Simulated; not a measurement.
# A vibronic line shape, S = 30.4

A model of a colour centre with displaced harmonic modes; the modes are chosen for illustration and stand for no material. The left panel shows three vibrations and how strongly an electronic transition excites each, the right one the spectrum that follows, at 300 K and 600 K. The transition without any vibration lies at 4.913 eV (dashed).

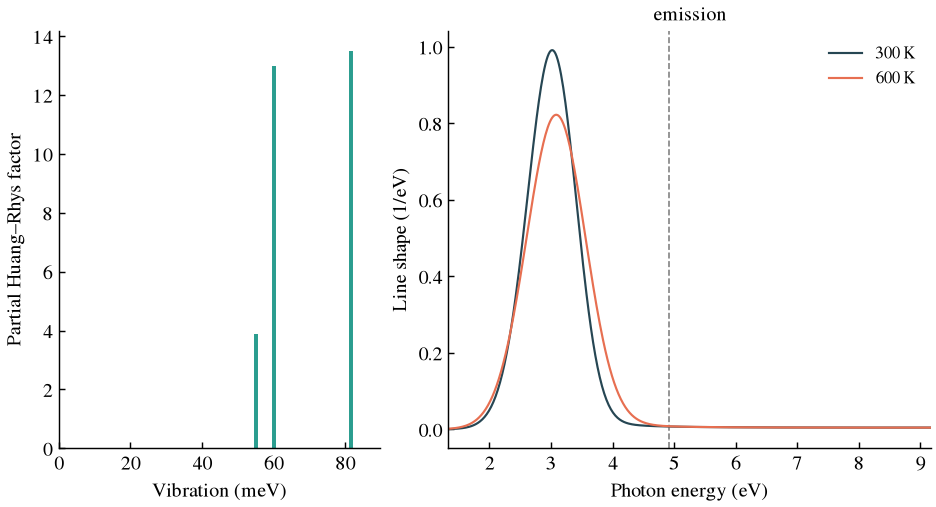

The Huang–Rhys factors add up to 30.38, the mean number of quanta that the transition leaves behind at low temperature. The mode at 81.6 meV carries the largest part of the relaxation energy, which is 2.10 eV in all. At absolute zero the zero-phonon line has a share exp(−30.38) = 6.4 × 10⁻¹⁴ of the line shape, before the factor of the photon energy that emission and absorption add, so the spectrum is all sideband. From 300 K to 600 K the emission's width at half height goes from 918 to 1098 meV.

Values given without a source come from calculations.

The run (sum-sidebands (post-processing)) took 4.4 s on 1 thread of Arm Neoverse N1, shared host.
